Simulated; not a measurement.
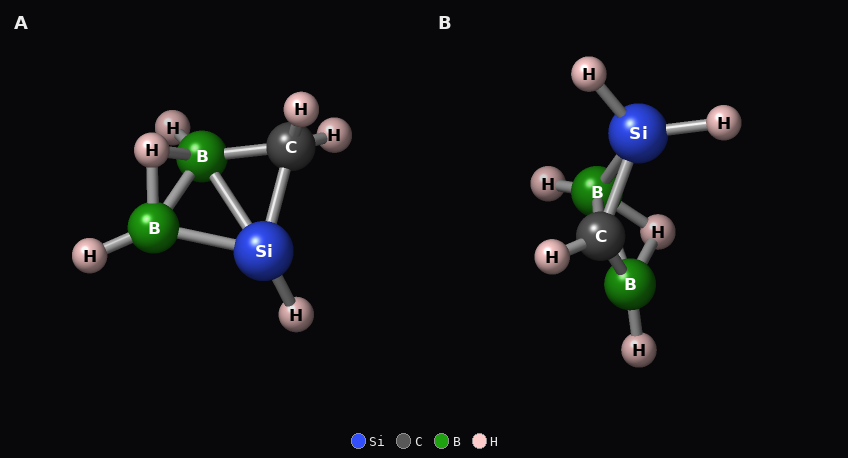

2 stationary structures of one formula. Geometries: PBE0-D4/def2-TZVP. Electronic energies: PBE-D4/def2-TZVPP, without zero-point energy. No frequency run is at hand to confirm each as a minimum. Each is one conformer, not always the lowest.

> Which is lowest in energy, and by how much?

A is lowest; B lies 0.193 eV above it.

Give E(B) − E(A) in eV at these levels too: PBE0-D4/def2-TZVPP; r2SCAN-D4/def2-TZVPP; PBE-D4/def2-TZVPP; B3LYP-D4/def2-TZVPP; ωB97M-V/def2-TZVPP; PBE0-D4/def2-TZVP; RHF-CCSD(T) (frozen core)/def2-TZVPP.

```json
{"level": "PBE0-D4/def2-TZVPP", "E(B) − E(A) (eV)": "+0.108"}
{"level": "r2SCAN-D4/def2-TZVPP", "E(B) − E(A) (eV)": "+0.114"}
{"level": "PBE-D4/def2-TZVPP", "E(B) − E(A) (eV)": "+0.193"}
{"level": "B3LYP-D4/def2-TZVPP", "E(B) − E(A) (eV)": "+0.075"}
{"level": "ωB97M-V/def2-TZVPP", "E(B) − E(A) (eV)": "+0.016"}
{"level": "PBE0-D4/def2-TZVP", "E(B) − E(A) (eV)": "+0.104"}
{"level": "RHF-CCSD(T) (frozen core)/def2-TZVPP", "E(B) − E(A) (eV)": "+0.080"}
```

Run times: 14 timed runs behind this (inputs of 10 atoms) took 2.4 to 61 s of wall time each (median 4.2 s), on 2 threads of Intel Xeon Platinum 8223CL. The hosts were shared, and the program was a development build.
